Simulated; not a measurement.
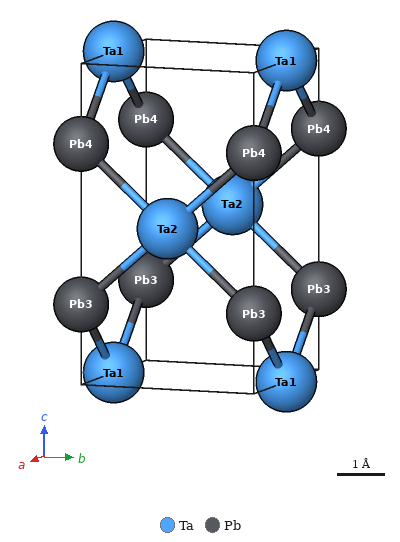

Fig. 1: The starting structure (ball-and-stick view of the cell of the calculation, seen slightly off an axis; atoms are numbered from 1 in the order of the input). Near neighbours in the crystal (not all of them lie inside the picture): Ta has 4 Pb at 2.63 Å; Pb has 4 Ta at 2.63 Å.

TaPb: geometry relaxation (part 1 of 2)

- system: TaPb (P4₂/mmc, 4 atoms in the cell)
- method: DFT PBE, scalar-relativistic, plane waves, PAW, no spin polarisation

The structure was made by swapping elements on the sites of another compound; it need not be a known phase. It belongs to a series of runs on one base structure; here: PdO type (P4_2/mmc, No. 131). Figures and captions count atoms from 1; the log counts them from 0 in places.

**Input file**
```yaml
crystal:
  lattice:
    - [3.9481845503, 0.0, 0.0]
    - [0.0, 3.9481845503, 0.0]
    - [0.0, 0.0, 6.94200661]
  atoms:
    - { symbol: Ta, position: [0.5, 0.0, 0.0] }
    - { symbol: Ta, position: [0.0, 0.5, 0.5] }
    - { symbol: Pb, position: [0.0, 0.0, 0.25] }
    - { symbol: Pb, position: [0.0, 0.0, 0.75] }
basis:
  ecutwfc: 420
kpoints:
  mp_grid: { grid: [4, 4, 4] }
hamiltonian:
  xc: pbe
scf:
  occupations: { method: gaussian, width: 0.1 }
  lower_state_search: "off"
output:
  forces: true
  stress: true
  eigenvalues: true
relax:
  adjacent_minimum: "off"
  f_tol: 0.04
  max_steps: 70
  cell: { stress_tol: 0.4 }
```

Hardware: 1 thread of Intel Xeon (Granite Rapids), 176 GiB of memory available, shared host.

Launch command:
```bash
dft run input.yaml --threads 1 --pin off --max-ram 2560MiB --backend cpu --events-out ev --progress --plain --runs-dir out
```

**Output**
```
Engine: dft, x86_64-unknown-linux-gnu
Pseudopotentials: kind: paw
Pseudopotential: Ta, paw, valence charge 13, recommended cutoff 420 eV (normal), Ta.paw
Pseudopotential: Pb, paw, valence charge 14, recommended cutoff 420 eV (normal), Pb.paw
Functional definition: PBE
  parameter kappa = 0.804
  parameter beta = 0.06672455060314922
  exchange = pbe_x(kappa = kappa, mu = beta*pi^2/3)
  correlation = pbe_c(beta = beta)
Crystal: 4 atoms, lattice volume = 108.213 Å³
Basis set: ecut = 420 eV, 2127 PW (Γ), exchange–correlation on 54×54×96 points (8 copies of the dense FFT grid, shifted against one another)
Bands: 33, of which v1, the nominal top of the filled ones, is band 27 counted from 1 (26 counted from 0)
Symmetry: 16 space group operations
Space group: P42/mmc (ITA 131), of the structure as read, at distance tolerance 4.8e-5 Å
k-points: 18 of 64
Non-local potential: Ta, projectors of the file, l = 0: 3, l = 1: 2, l = 2: 2, l = 3: 1
Non-local potential: Pb, projectors of the file, l = 0: 2, l = 1: 2, l = 2: 2, l = 3: 2
PAW form: soft (Blöchl's): semilocal exchange-correlation on the pseudo side does not see the compensation charge
PAW one-centre angular grid: Ta, 590 points (default); XC on 64 Gauss nodes
PAW one-centre angular grid: Pb, 590 points (default); XC on 64 Gauss nodes
Initial density: superposition of atomic densities (neutral atoms: chi_scale 0, normalization atom), corrected by the library's trained network
Initial wavefunctions: pseudopotential atomic-orbital guess
Functional: x = pbe(κ = 0.804, μ = 0.2195149727645171), c = pbe(β = 0.06672455060314922)
SCF iter   1: F=—  HF=-43667.610722 eV  |F-HF|=—  |Δ(HF+E_count)|=         —  Δρ=8.58e-3  dr2=1.28e-1  ethr=1.77e-3  ⟨swp⟩=7.1  Hψ=2635  notcnv=0
preconditioner: auto → Kerker (q_TF=auto, 2.430 Å⁻¹)  [metal: Δε(μ)=0.039 eV  Ē_g=11.612 eV  σ=0.100 eV  W_gap=0.21  n_scr=36 (ndim 8)  ℏωp=22.0 eV  f_vac=0.000  D(μ)=8.34/eV (n_scr^D=108)]
SCF iter   2: F=—  HF=-43667.589458 eV  |F-HF|=—  |Δ(HF+E_count)|=   2.13e-2  Δρ=4.65e-3  dr2=3.85e-2  ethr=2.36e-4  ⟨swp⟩=1.2  Hψ=748  notcnv=0  defer=4
SCF iter   3: F=—  HF=-43667.581329 eV  |F-HF|=—  |Δ(HF+E_count)|=   8.13e-3  Δρ=1.12e-3  dr2=1.44e-3  ethr=7.13e-5  ⟨swp⟩=2.1  Hψ=676  notcnv=0  defer=4
SCF iter   4: F=—  HF=-43667.581258 eV  |F-HF|=—  |Δ(HF+E_count)|=   7.13e-5  Δρ=2.66e-4  dr2=1.22e-4  ethr=2.66e-6  ⟨swp⟩=2.0  Hψ=723  notcnv=0  defer=4
SCF iter   5: F=—  HF=-43667.581259 eV  |F-HF|=—  |Δ(HF+E_count)|=   1.34e-6  Δρ=9.74e-5  dr2=1.41e-5  ethr=2.25e-7  ⟨swp⟩=2.2  Hψ=764  notcnv=0  defer=4
SCF iter   6: F=—  HF=-43667.581264 eV  |F-HF|=—  |Δ(HF+E_count)|=   5.02e-6  Δρ=2.42e-5  dr2=5.41e-7  ethr=2.61e-8  ⟨swp⟩=2.0  Hψ=716  notcnv=0  defer=4
SCF iter   7: F=-43667.581265 eV  HF=-43667.581265 eV  |F-HF|=1.51e-8  |Δ(HF+E_count)|=   4.35e-7  Δρ=5.78e-6  dr2=2.94e-8  ethr=1.85e-10  ⟨swp⟩=10.7  Hψ=2961  notcnv=0
SCF 1 converged in 7 iterations: F = -43667.581265 eV  dr2 = 2.94e-8
  greatest PAW one-centre occupation: 0.999 electrons in one spin orbital (limit 2), on the Ta atom at site 1 (counted from 0), in its partial waves of l = 0
relax step   1: F+E_penalty+E_count = -43667.58126493 eV  Δ(F+E_penalty+E_count) = +0.000e0 eV  max|allowed force component| = 1.972e-29 eV/Å  Δτ_max = 0.0000 Å  P = +17.080 GPa  Ω = 108.213 Å³  (7 SCF iters, dr2 threshold 1.00e-7 eV, accepted)
Crystal: 4 atoms, lattice volume = 117.883 Å³
Basis set: ecut = 420 eV, 2329 PW (Γ), exchange–correlation on 54×54×96 points (8 copies of the dense FFT grid, shifted against one another)
Initial density: handed on by an earlier stage of this run
Initial wavefunctions: those handed on with the density
iter 1 solved again at ethr=2.99e-4 eV; its pass at ethr=3.10e-3 eV (dr2=1.61e-1 eV) is discarded
SCF iter   1: F=—  HF=-43668.530935 eV  |F-HF|=—  |Δ(HF+E_count)|=         —  Δρ=8.17e-3  dr2=1.63e-1  ethr=2.99e-4  ⟨swp⟩=1.2  Hψ=3664  notcnv=0
preconditioner: auto → Kerker (q_TF=auto, 2.395 Å⁻¹)  [metal: Δε(μ)=0.034 eV  Ē_g=11.508 eV  σ=0.100 eV  W_gap=0.18  n_scr=36 (ndim 8)  ℏωp=21.1 eV  f_vac=0.001  D(μ)=12.38/eV (n_scr^D=166)]
SCF iter   2: F=—  HF=-43668.502230 eV  |F-HF|=—  |Δ(HF+E_count)|=   2.87e-2  Δρ=4.42e-3  dr2=4.40e-2  ethr=2.99e-4  ⟨swp⟩=2.0  Hψ=673  notcnv=0
SCF iter   3: F=—  HF=-43668.491756 eV  |F-HF|=—  |Δ(HF+E_count)|=   1.05e-2  Δρ=7.83e-4  dr2=9.25e-4  ethr=8.14e-5  ⟨swp⟩=2.0  Hψ=741  notcnv=0
SCF iter   4: F=—  HF=-43668.491872 eV  |F-HF|=—  |Δ(HF+E_count)|=   1.16e-4  Δρ=2.38e-4  dr2=1.30e-4  ethr=1.71e-6  ⟨swp⟩=2.3  Hψ=827  notcnv=0
SCF iter   5: F=—  HF=-43668.491880 eV  |F-HF|=—  |Δ(HF+E_count)|=   7.91e-6  Δρ=9.24e-5  dr2=1.48e-5  ethr=2.41e-7  ⟨swp⟩=2.0  Hψ=736  notcnv=0
SCF iter   6: F=—  HF=-43668.491885 eV  |F-HF|=—  |Δ(HF+E_count)|=   4.62e-6  Δρ=2.64e-5  dr2=1.26e-6  ethr=2.74e-8  ⟨swp⟩=2.1  Hψ=768  notcnv=0
SCF iter   7: F=-43668.491885 eV  HF=-43668.491885 eV  |F-HF|=2.34e-8  |Δ(HF+E_count)|=   3.76e-7  Δρ=7.70e-6  dr2=9.58e-8  ethr=7.41e-10  ⟨swp⟩=7.9  Hψ=2438  notcnv=0
SCF 2 converged in 7 iterations: F = -43668.491885 eV  dr2 = 9.58e-8
[... from here on the iterations of each SCF are left out, up to the last one ...]
relax step   2: F+E_penalty+E_count = -43668.49188517 eV  Δ(F+E_penalty+E_count) = -9.106e-1 eV  max|allowed force component| = 1.735e-18 eV/Å  Δτ_max = 0.0000 Å  P = +7.267 GPa  Ω = 117.883 Å³  energy of the carried Pulay correction = -1.846e-3 eV  (7 SCF iters, dr2 threshold 4.00e-7 eV, accepted)
Crystal: 4 atoms, lattice volume = 122.229 Å³
Basis set: ecut = 420 eV, 2401 PW (Γ), exchange–correlation on 54×54×96 points (8 copies of the dense FFT grid, shifted against one another)
preconditioner: auto → Kerker (q_TF=auto, 2.381 Å⁻¹)  [metal: Δε(μ)=0.027 eV  Ē_g=11.237 eV  σ=0.100 eV  W_gap=0.15  n_scr=36 (ndim 8)  ℏωp=20.7 eV  f_vac=0.000  D(μ)=10.56/eV (n_scr^D=132)]
SCF 3 converged in 7 iterations: F = -43668.996110 eV  dr2 = 4.95e-8
relax step   3: F+E_penalty+E_count = -43668.99611046 eV  Δ(F+E_penalty+E_count) = -5.042e-1 eV  max|allowed force component| = 3.816e-17 eV/Å  Δτ_max = 0.0000 Å  P = +2.936 GPa  Ω = 122.229 Å³  energy of the carried Pulay correction = -2.643e-3 eV  (7 SCF iters, dr2 threshold 4.00e-7 eV, accepted)
Crystal: 4 atoms, lattice volume = 123.073 Å³
Basis set: ecut = 420 eV, 2427 PW (Γ), exchange–correlation on 54×54×96 points (8 copies of the dense FFT grid, shifted against one another)
preconditioner: auto → Kerker (q_TF=auto, 2.378 Å⁻¹)  [metal: Δε(μ)=0.009 eV  Ē_g=11.153 eV  σ=0.100 eV  W_gap=0.05  n_scr=30 (ndim 8)  ℏωp=20.6 eV  f_vac=0.000  D(μ)=9.01/eV (n_scr^D=100)]
SCF 4 converged in 6 iterations: F = -43669.462987 eV  dr2 = 2.83e-7
relax step   4: F+E_penalty+E_count = -43669.46298706 eV  Δ(F+E_penalty+E_count) = -4.669e-1 eV  max|allowed force component| = 1.388e-17 eV/Å  Δτ_max = 0.0000 Å  P = +0.403 GPa  Ω = 123.073 Å³  energy of the carried Pulay correction = -2.818e-3 eV  (6 SCF iters, dr2 threshold 4.00e-7 eV, accepted)
Crystal: 4 atoms, lattice volume = 121.205 Å³
Basis set: ecut = 420 eV, 2355 PW (Γ), exchange–correlation on 54×54×96 points (8 copies of the dense FFT grid, shifted against one another)
preconditioner: auto → Kerker (q_TF=auto, 2.384 Å⁻¹)  [metal: Δε(μ)=0.071 eV  Ē_g=11.195 eV  σ=0.100 eV  W_gap=0.36  n_scr=30 (ndim 8)  ℏωp=20.8 eV  f_vac=0.000  D(μ)=8.58/eV (n_scr^D=84)]
SCF 5 converged in 6 iterations: F = -43669.919125 eV  dr2 = 2.57e-7
relax step   5: F+E_penalty+E_count = -43669.91912545 eV  Δ(F+E_penalty+E_count) = -4.561e-1 eV  max|allowed force component| = 2.082e-17 eV/Å  Δτ_max = 0.0000 Å  P = -1.083 GPa  Ω = 121.205 Å³  energy of the carried Pulay correction = -2.524e-3 eV  (6 SCF iters, dr2 threshold 4.00e-7 eV, accepted)
Crystal: 4 atoms, lattice volume = 115.482 Å³
Basis set: ecut = 420 eV, 2245 PW (Γ), exchange–correlation on 54×54×96 points (8 copies of the dense FFT grid, shifted against one another)
preconditioner: auto → Kerker (q_TF=auto, 2.404 Å⁻¹)  [metal: Δε(μ)=0.041 eV  Ē_g=11.232 eV  σ=0.100 eV  W_gap=0.22  n_scr=26 (ndim 8)  ℏωp=21.3 eV  f_vac=0.000  D(μ)=8.14/eV (n_scr^D=84)]
SCF 6 converged in 7 iterations: F = -43670.432362 eV  dr2 = 3.65e-8
relax step   6: F+E_penalty+E_count = -43670.43236177 eV  Δ(F+E_penalty+E_count) = -5.132e-1 eV  max|allowed force component| = 2.367e-30 eV/Å  Δτ_max = 0.0000 Å  P = -1.289 GPa  Ω = 115.482 Å³  energy of the carried Pulay correction = -1.528e-3 eV  (7 SCF iters, dr2 threshold 4.00e-7 eV, accepted)
Crystal: 4 atoms, lattice volume = 108.721 Å³
Basis set: ecut = 420 eV, 2091 PW (Γ), exchange–correlation on 54×54×96 points (8 copies of the dense FFT grid, shifted against one another)
preconditioner: auto → Kerker (q_TF=auto, 2.428 Å⁻¹)  [metal: Δε(μ)=0.022 eV  Ē_g=11.379 eV  σ=0.100 eV  W_gap=0.12  n_scr=26 (ndim 8)  ℏωp=22.0 eV  f_vac=0.000  D(μ)=8.28/eV (n_scr^D=86)]
SCF 7 converged in 7 iterations: F = -43671.160953 eV  dr2 = 5.09e-8
relax step   7: F+E_penalty+E_count = -43671.16095330 eV  Δ(F+E_penalty+E_count) = -7.286e-1 eV  max|allowed force component| = 3.643e-17 eV/Å  Δτ_max = 0.0000 Å  P = -1.572 GPa  Ω = 108.721 Å³  energy of the carried Pulay correction = -2.734e-4 eV  (7 SCF iters, dr2 threshold 4.00e-7 eV, accepted)
Crystal: 4 atoms, lattice volume = 101.485 Å³
Basis set: ecut = 420 eV, 2007 PW (Γ), exchange–correlation on 54×54×96 points (8 copies of the dense FFT grid, shifted against one another)
preconditioner: auto → Kerker (q_TF=auto, 2.456 Å⁻¹)  [metal: Δε(μ)=0.022 eV  Ē_g=11.682 eV  σ=0.100 eV  W_gap=0.12  n_scr=26 (ndim 8)  ℏωp=22.7 eV  f_vac=0.000  D(μ)=7.46/eV (n_scr^D=74)]
SCF 8 converged in 6 iterations: F = -43671.945369 eV  dr2 = 3.75e-7
relax step   8: F+E_penalty+E_count = -43671.94536857 eV  Δ(F+E_penalty+E_count) = -7.844e-1 eV  max|allowed force component| = 4.163e-17 eV/Å  Δτ_max = 0.0000 Å  P = -1.484 GPa  Ω = 101.485 Å³  energy of the carried Pulay correction = +1.163e-3 eV  (6 SCF iters, dr2 threshold 4.00e-7 eV, accepted)
Crystal: 4 atoms, lattice volume = 93.205 Å³
Basis set: ecut = 420 eV, 1841 PW (Γ), exchange–correlation on 54×54×96 points (8 copies of the dense FFT grid, shifted against one another)
preconditioner: auto → Kerker (q_TF=auto, 2.491 Å⁻¹)  [metal: Δε(μ)=0.019 eV  Ē_g=12.012 eV  σ=0.100 eV  W_gap=0.11  n_scr=26 (ndim 8)  ℏωp=23.7 eV  f_vac=0.000  D(μ)=4.98/eV (n_scr^D=48)]
SCF 9 converged in 6 iterations: F = -43672.383698 eV  dr2 = 3.47e-7
relax step   9: F+E_penalty+E_count = -43672.38369848 eV  Δ(F+E_penalty+E_count) = -4.383e-1 eV  max|allowed force component| = 6.245e-17 eV/Å  Δτ_max = 0.0000 Å  P = +0.596 GPa  Ω = 93.205 Å³  energy of the carried Pulay correction = +2.943e-3 eV  (6 SCF iters, dr2 threshold 4.00e-7 eV, accepted)
Crystal: 4 atoms, lattice volume = 92.108 Å³
Basis set: ecut = 420 eV, 1785 PW (Γ), exchange–correlation on 54×54×96 points (8 copies of the dense FFT grid, shifted against one another)
preconditioner: auto → Kerker (q_TF=auto, 2.496 Å⁻¹)  [metal: Δε(μ)=0.083 eV  Ē_g=12.306 eV  σ=0.100 eV  W_gap=0.40  n_scr=26 (ndim 8)  ℏωp=23.9 eV  f_vac=0.000  D(μ)=3.90/eV (n_scr^D=28)]
SCF 10 converged in 6 iterations: F = -43672.402004 eV  dr2 = 2.23e-8
relax step  10: F+E_penalty+E_count = -43672.40200404 eV  Δ(F+E_penalty+E_count) = -1.831e-2 eV  max|allowed force component| = 3.469e-17 eV/Å  Δτ_max = 0.0000 Å  P = -0.642 GPa  Ω = 92.108 Å³  energy of the carried Pulay correction = +3.180e-3 eV  (6 SCF iters, dr2 threshold 4.00e-7 eV, accepted)
Crystal: 4 atoms, lattice volume = 92.234 Å³
Basis set: ecut = 420 eV, 1793 PW (Γ), exchange–correlation on 54×54×96 points (8 copies of the dense FFT grid, shifted against one another)
preconditioner: auto → Kerker (q_TF=auto, 2.495 Å⁻¹)  [metal: Δε(μ)=0.021 eV  Ē_g=12.364 eV  σ=0.100 eV  W_gap=0.12  n_scr=26 (ndim 8)  ℏωp=23.8 eV  f_vac=0.000  D(μ)=5.03/eV (n_scr^D=48)]
SCF 11 converged in 6 iterations: F = -43672.405560 eV  dr2 = 1.89e-9
relax step  11: F+E_penalty+E_count = -43672.40556010 eV  Δ(F+E_penalty+E_count) = -3.556e-3 eV  max|allowed force component| = 2.776e-17 eV/Å  Δτ_max = 0.0000 Å  P = +0.023 GPa  Ω = 92.234 Å³  energy of the carried Pulay correction = +3.155e-3 eV  (6 SCF iters, dr2 threshold 4.00e-7 eV, accepted)
Basis set: ecut = 420 eV, 1793 PW (Γ), exchange–correlation on 48×48×144 points (8 copies of the dense FFT grid, shifted against one another)
Initial wavefunctions: pseudopotential atomic-orbital guess (no wavefunctions were taken with the density)
preconditioner: auto → Kerker (q_TF=auto, 2.495 Å⁻¹)  [metal: Δε(μ)=0.046 eV  Ē_g=12.343 eV  σ=0.100 eV  W_gap=0.25  n_scr=26 (ndim 8)  ℏωp=23.8 eV  f_vac=0.000  D(μ)=5.03/eV (n_scr^D=48)]
SCF 12 converged in 7 iterations: F = -43672.927050 eV  dr2 = 4.44e-10
relax step  12: F+E_penalty+E_count = -43672.92704994 eV  Δ(F+E_penalty+E_count) = -5.215e-1 eV  max|allowed force component| = 2.776e-17 eV/Å  Δτ_max = 0.0000 Å  P = +5.771 GPa  Ω = 92.234 Å³  stress off target by 1.68e1 GPa  SCF on the basis re-selected at this cell (its energy is not comparable with the rows above)  (7 SCF iters)
basis re-selected at this cell: Δ(F+E_penalty+E_count) = -5.215e-1 eV, ΔP = +5.748 GPa vs the last step (what re-selecting the basis moved, of the pressure what is left beyond the Pulay correction that the steps carried, after the strain that the cell walked since its last selection, with what the two solves' SCF thresholds leave and, on support functions, any second-order correction that the steps lacked; it is no measure of the basis error at this ecutwfc). The dense FFT grid was sized anew with the basis: this SCF ran on 24×24×72 points, the steps before it on 27×27×48, so part of this shift can come from that change (see relax.cell in the input reference). This SCF's stress stands 1.68e1 GPa from its target on what of the cell is left free (relax.cell.stress_tol is 4.00e-1 GPa) and its largest allowed force component is 2.78e-17 eV/Å (relax.f_tol is 4.00e-2 eV/Å): not within both, so this SCF does not close the relaxation
Crystal: 4 atoms, lattice volume = 93.610 Å³
Basis set: ecut = 420 eV, 1825 PW (Γ), exchange–correlation on 48×48×144 points (8 copies of the dense FFT grid, shifted against one another)
preconditioner: auto → Resta (q_TF=auto, 2.489 Å⁻¹)  ε∞=4.7  [insulator: Δε(μ)=0.122 eV  Ē_g=12.330 eV  σ=0.100 eV  W_gap=0.53  n_scr=26 (ndim 8)  ℏωp=23.7 eV  f_vac=0.000  D(μ)=3.39/eV (n_scr^D=28)  ε∞_Penn≈4.7]
preconditioner: auto → Kerker (q_TF=auto, 2.489 Å⁻¹)  [metal: Δε(μ)=0.108 eV  Ē_g=12.311 eV  σ=0.100 eV  W_gap=0.49  n_scr=26 (ndim 8)  ℏωp=23.7 eV  f_vac=0.000  D(μ)=3.55/eV (n_scr^D=28)]
SCF 13 converged in 6 iterations: F = -43673.131564 eV  dr2 = 1.88e-8
relax step  13: F+E_penalty+E_count = -43673.13156439 eV  Δ(F+E_penalty+E_count) = -2.045e-1 eV  max|allowed force component| = 2.776e-17 eV/Å  Δτ_max = 0.0000 Å  P = +2.907 GPa  Ω = 93.610 Å³  energy of the carried Pulay correction = -2.610e-4 eV  (6 SCF iters, dr2 threshold 4.00e-7 eV, accepted)
Crystal: 4 atoms, lattice volume = 94.078 Å³
Basis set: ecut = 420 eV, 1803 PW (Γ), exchange–correlation on 48×48×144 points (8 copies of the dense FFT grid, shifted against one another)
preconditioner: auto → Resta (q_TF=auto, 2.487 Å⁻¹)  ε∞=4.7  [insulator: Δε(μ)=0.154 eV  Ē_g=12.339 eV  σ=0.100 eV  W_gap=0.51  n_scr=28 (ndim 8)  ℏωp=23.6 eV  f_vac=0.000  D(μ)=2.63/eV (n_scr^D=18)  ε∞_Penn≈4.7]
preconditioner: auto → Kerker (q_TF=auto, 2.487 Å⁻¹)  [metal: Δε(μ)=0.146 eV  Ē_g=12.347 eV  σ=0.100 eV  W_gap=0.50  n_scr=28 (ndim 8)  ℏωp=23.6 eV  f_vac=0.000  D(μ)=2.63/eV (n_scr^D=18)]
SCF 14 converged in 6 iterations: F = -43673.225451 eV  dr2 = 1.11e-8
relax step  14: F+E_penalty+E_count = -43673.22545105 eV  Δ(F+E_penalty+E_count) = -9.389e-2 eV  max|allowed force component| = 6.939e-18 eV/Å  Δτ_max = 0.0000 Å  P = +1.567 GPa  Ω = 94.078 Å³  energy of the carried Pulay correction = -3.253e-4 eV  (6 SCF iters, dr2 threshold 4.00e-7 eV, accepted)
Crystal: 4 atoms, lattice volume = 96.543 Å³
Basis set: ecut = 420 eV, 1883 PW (Γ), exchange–correlation on 48×48×144 points (8 copies of the dense FFT grid, shifted against one another)
preconditioner: auto → Kerker (q_TF=auto, 2.476 Å⁻¹)  [metal: Δε(μ)=0.030 eV  Ē_g=12.358 eV  σ=0.100 eV  W_gap=0.16  n_scr=28 (ndim 8)  ℏωp=23.3 eV  f_vac=0.000  D(μ)=3.09/eV (n_scr^D=26)]
SCF 15 converged in 6 iterations: F = -43673.228111 eV  dr2 = 1.71e-8
relax step  15: F+E_penalty+E_count = -43673.22811076 eV  Δ(F+E_penalty+E_count) = -2.660e-3 eV  max|allowed force component| = 2.367e-30 eV/Å  Δτ_max = 0.0000 Å  P = -1.015 GPa  Ω = 96.543 Å³  energy of the carried Pulay correction = -8.200e-4 eV  (6 SCF iters, dr2 threshold 4.00e-7 eV, accepted)
Crystal: 4 atoms, lattice volume = 95.596 Å³
Basis set: ecut = 420 eV, 1851 PW (Γ), exchange–correlation on 48×48×144 points (8 copies of the dense FFT grid, shifted against one another)
preconditioner: auto → Kerker (q_TF=auto, 2.481 Å⁻¹)  [metal: Δε(μ)=0.137 eV  Ē_g=12.247 eV  σ=0.100 eV  W_gap=0.49  n_scr=28 (ndim 8)  ℏωp=23.4 eV  f_vac=0.000  D(μ)=2.77/eV (n_scr^D=18)]
SCF 16 converged in 6 iterations: F = -43673.232060 eV  dr2 = 2.62e-9
relax step  16: F+E_penalty+E_count = -43673.23206047 eV  Δ(F+E_penalty+E_count) = -3.950e-3 eV  max|allowed force component| = 1.388e-17 eV/Å  Δτ_max = 0.0000 Å  P = -0.088 GPa  Ω = 95.596 Å³  energy of the carried Pulay correction = -6.297e-4 eV  (6 SCF iters, dr2 threshold 4.00e-7 eV, accepted)
iter 1 solved again at ethr=1.35e-8 eV; its pass at ethr=3.10e-3 eV (dr2=7.28e-6 eV) is discarded
SCF iter   1: F=—  HF=-43673.232874 eV  |F-HF|=—  |Δ(HF+E_count)|=         —  Δρ=2.74e-4  dr2=2.60e-6  ethr=1.35e-8  ⟨swp⟩=4.6  Hψ=4703  notcnv=0
preconditioner: auto → Kerker (q_TF=auto, 2.481 Å⁻¹)  [metal: Δε(μ)=0.134 eV  Ē_g=12.280 eV  σ=0.100 eV  W_gap=0.48  n_scr=28 (ndim 8)  ℏωp=23.4 eV  f_vac=0.000  D(μ)=2.78/eV (n_scr^D=18)]
SCF iter   2: F=—  HF=-43673.233061 eV  |F-HF|=—  |Δ(HF+E_count)|=   1.87e-4  Δρ=1.40e-4  dr2=6.91e-7  ethr=4.81e-9  ⟨swp⟩=1.0  Hψ=594  notcnv=0
iter 3 did not close the SCF: its close was put off for the readings that it lacked (scf_convergence_deferred on its scf_iter line)
SCF iter   3: F=-43673.233119 eV  HF=-43673.233119 eV  |F-HF|=7.97e-9  |Δ(HF+E_count)|=   5.83e-5  Δρ=2.91e-6  dr2=1.70e-9  ethr=1.28e-9  ⟨swp⟩=2.0  Hψ=972  notcnv=0
iter 4 did not close the SCF: its close was put off for the readings that it lacked (scf_convergence_deferred on its scf_iter line)
SCF iter   4: F=-43673.233119 eV  HF=-43673.233119 eV  |F-HF|=4.22e-10  |Δ(HF+E_count)|=   7.55e-9  Δρ=5.82e-7  dr2=1.38e-10  ethr=3.15e-12  ⟨swp⟩=2.2  Hψ=1101  notcnv=0
iter 5 did not close the SCF: its close was put off for the readings that it lacked (scf_convergence_deferred on its scf_iter line)
SCF iter   5: F=-43673.233119 eV  HF=-43673.233119 eV  |F-HF|=1.46e-11  |Δ(HF+E_count)|=  4.73e-10  Δρ=1.03e-7  dr2=1.26e-11  ethr=1.00e-12  ⟨swp⟩=1.0  Hψ=594  notcnv=0
SCF iter   6: F=-43673.233119 eV  HF=-43673.233119 eV  |F-HF|=2.18e-11  |Δ(HF+E_count)|=  7.28e-12  Δρ=2.56e-8  dr2=1.39e-12  ethr=1.00e-12  ⟨swp⟩=3.6  Hψ=1799  notcnv=0
SCF 17 converged in 6 iterations: F = -43673.233119 eV  dr2 = 1.39e-12
relax step  17: F+E_penalty+E_count = -43673.23311941 eV  Δ(F+E_penalty+E_count) = -1.059e-3 eV  max|allowed force component| = 1.388e-17 eV/Å  Δτ_max = 0.0000 Å  P = -0.081 GPa  Ω = 95.596 Å³  stress off target by 9.48e-2 GPa  SCF on the basis re-selected at this cell (its energy is not comparable with the rows above)  (6 SCF iters)
```

Timing: the PBE cell relaxation behind this (4 atoms in its input) took 50 s (wall time) on one thread of Intel Xeon 6975P-C (Granite Rapids). The machine was shared, and the program was a development build.
